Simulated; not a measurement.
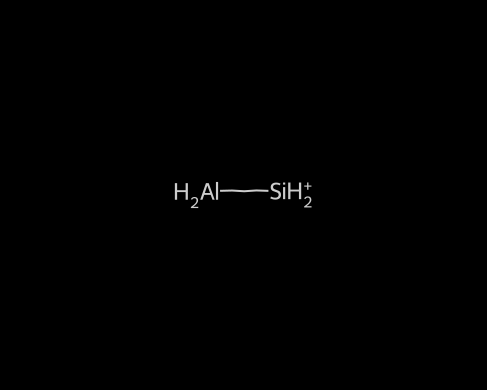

Figure made from data computed with an electronic-structure code.

State: charge +1, singlet.

Question: Give its SMILES.

Answer: [AlH2][SiH2+]

Question: What is the molecular formula?

Answer: AlH4Si, charge +1.

Question: An optimisation with PBE0-D4/def2-TZVP gave a structure of which point group?

Answer: C2v.

The PBE0-D4/def2-TZVP relaxation behind this (6 atoms in its input) took 26 s (wall time) on 2 threads of Arm Neoverse V1. The host was shared, and the program was a development build.
